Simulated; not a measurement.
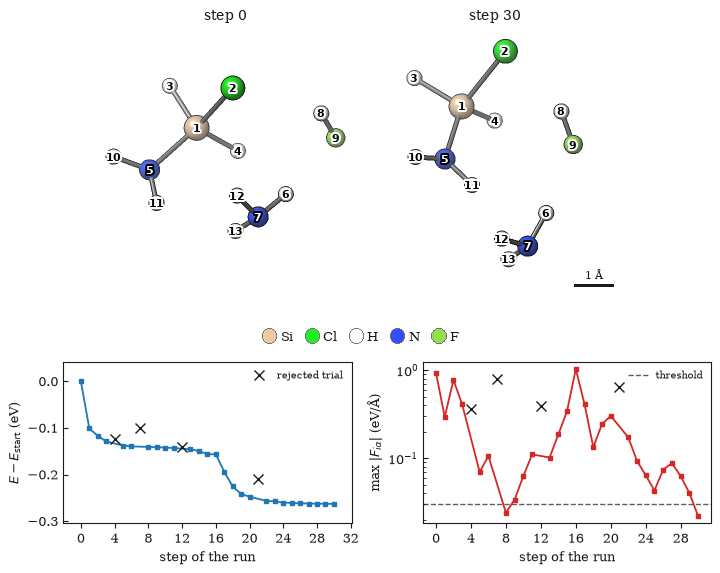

First and last geometry of a relaxation of SiN2H8ClF, with the history of the run. A ball-and-stick model, seen at a tilt.

The run was meant to prepare an end point of a later path (reaction) calculation, from a guessed geometry; whether the relaxed structure still is that end point isn't judged here.

All numbers below come from RKS PBE0-D4/def2-SVP. (no spin polarisation; force threshold 0.03 eV/Å; at most 50 steps)

Did the run converge, and what did it change?

Answer. It converged. The atom that moves furthest after the best rigid fit is Cl2 (1.35 Å). Largest moves by element: Cl 1.35 Å, H 1.31 Å, F 1.02 Å, N 0.80 Å, Si 0.71 Å. Near-neighbour distances that change, for instance: H8–F9 0.911 → 0.936 Å, N5–H11 1.011 → 1.020 Å, Si1–N5 1.708 → 1.701 Å, Si1–Cl2 2.123 → 2.129 Å. Among the angles between lasting bonds that change: H3–Si1–N5 105.6° → 109.3°, H4–Si1–N5 114.5° → 111.1°, Si1–N5–H11 123.5° → 120.9°. The energy falls by 0.263 eV in 26 accepted moves (30 points after the start). Largest force component: 0.94 eV/Å at the start, 0.022 eV/Å at the end. The line search rejected the trial steps at points 4, 7, 12, 21 of the run, counted from 0. The forces were under the threshold at step 8 (counted from 0), but the run went on from there.

| step | E − E(0), eV | largest force component, eV/Å | note |
| --- | --- | --- | --- |
| 0 | 0.0000 | 0.9436 |  |
| 1 | -0.1011 | 0.2965 |  |
| 2 | -0.1169 | 0.7793 |  |
| 3 | -0.1289 | 0.4108 |  |
| 4 | -0.1229 | 0.3677 | rejected |
| 5 | -0.1377 | 0.0703 |  |
| 6 | -0.1395 | 0.1068 |  |
| 7 | -0.1010 | 0.7909 | rejected |
| 8 | -0.1406 | 0.0243 |  |
| 9 | -0.1413 | 0.0340 |  |
| 10 | -0.1420 | 0.0631 |  |
| 11 | -0.1430 | 0.1112 |  |
| 12 | -0.1417 | 0.3899 | rejected |
| 13 | -0.1456 | 0.1024 |  |
| 14 | -0.1495 | 0.1872 |  |
| 15 | -0.1562 | 0.3461 |  |
| 16 | -0.1565 | 1.0362 |  |
| 17 | -0.1936 | 0.4145 |  |
| 18 | -0.2254 | 0.1346 |  |
| 19 | -0.2417 | 0.2459 |  |
| 21 | -0.2088 | 0.6515 | rejected |
| 22 | -0.2564 | 0.1739 |  |
| 23 | -0.2573 | 0.0940 |  |
| 24 | -0.2599 | 0.0644 |  |
| 25 | -0.2609 | 0.0433 |  |
| 26 | -0.2616 | 0.0748 |  |
| 27 | -0.2621 | 0.0885 |  |
| 28 | -0.2624 | 0.0630 |  |
| 29 | -0.2627 | 0.0405 |  |
| 30 | -0.2628 | 0.0221 |  |

Time and hardware: the PBE0-D4/def2-SVP relaxation behind this (13 atoms in its input) needed 1.7 min of wall time on 2 threads of Intel Xeon Platinum 8488C (Sapphire Rapids), with a peak memory of 0.3 GiB. Launch command: `dft run input.yaml --threads 2 --pin off --max-ram 3072MiB --backend cpu --events-out ev --progress --plain --runs-dir out`. The host was shared, and the program was a development build.
